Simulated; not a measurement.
```
atom    x (Å)    y (Å)    z (Å)
  Si  -1.7730   0.0801  -0.3846
   O  -1.1065  -0.9014   0.8161
   H  -0.8917  -0.0171  -1.5759
   H  -3.1274  -0.4612  -0.7267
   H  -1.9405   1.4912   0.0635
   H   0.5025   0.0375   1.0189
   O   1.0308   0.7473   0.6222
   C   2.0314   0.1670  -0.1604
   H  -1.7090  -1.2008   1.5036
   H   2.7601  -0.4173   0.4349
   H   1.6337  -0.4991  -0.9517
   H   2.5896   0.9739  -0.6600
```

Theory: RKS PBE0-D4/def2-SVP.

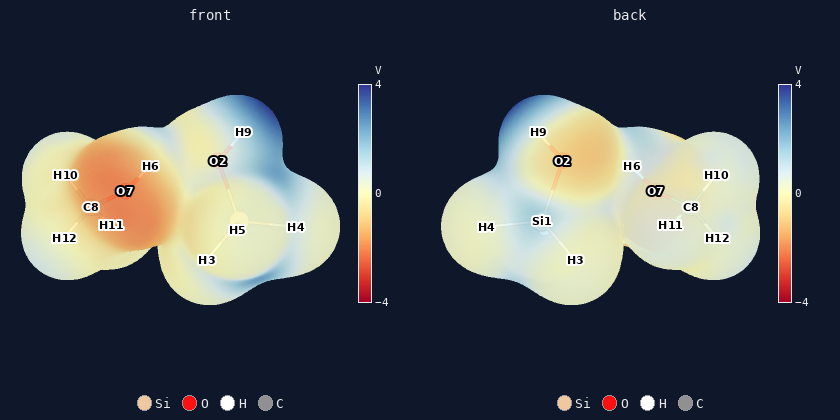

H₄OSi···CH₄O. The electrostatic potential painted on the density surface at 0.004 e/bohr³, seen from the front and from behind; red is negative and blue positive.

Describe the electrostatic potential map.

Answer. The most negative region (about −2.1 V) lies over O7, the most positive (about +3.6 V) over H9. O7 is a likely acceptor of a hydrogen bond.

Cost: the PBE0-D4/def2-SVP relaxation behind this (12 atoms in its input) needed 25 s of wall time on 2 threads of Arm Neoverse V1, with a peak memory of 0.2 GiB. The host was shared, so the time is rough. The program was a development build.
